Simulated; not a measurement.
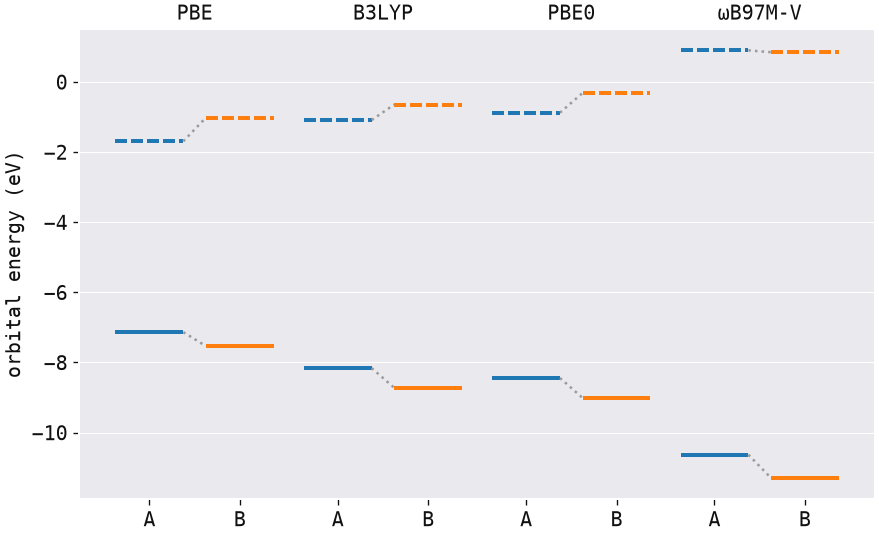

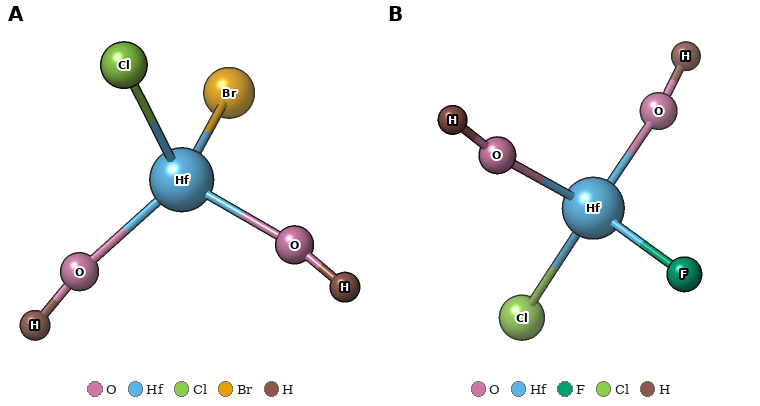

One change: A, HfH₂O₂BrCl (SMILES [OH][Hf]([OH])([Cl])[Br]), becomes B, HfH₂O₂ClF (SMILES [OH][Hf]([OH])([F])[Cl]). Br on Hf is replaced by F. HOMO (solid) and LUMO (dashed) computed in def2-TZVPP at PBE0-D4/def2-TZVP geometries, both minima by their frequencies, gas phase. Empty levels above zero depend strongly on the basis.

**What does the change do to HOMO and LUMO?**

PBE: the HOMO falls by 0.40 eV, the LUMO rises by 0.67 eV, and the separation goes from 5.44 to 6.52 eV. B3LYP: the HOMO falls by 0.56 eV, the LUMO rises by 0.44 eV, and the separation goes from 7.08 to 8.08 eV. PBE0: the HOMO falls by 0.57 eV, the LUMO rises by 0.57 eV, and the separation goes from 7.57 to 8.70 eV. ωB97M-V: the HOMO falls by 0.66 eV, the LUMO falls by 0.05 eV, and the separation goes from 11.53 to 12.14 eV.

**Do the functionals agree on the effect?**

Not on every direction; the HOMO shift lies between −0.66 and −0.40 eV and the LUMO shift between −0.05 and 0.67 eV, while the separations themselves differ by up to 6.1 eV between functionals.

Caveats: core potentials past krypton; spin-orbit coupling is left out, and with Hf it can shift these values.
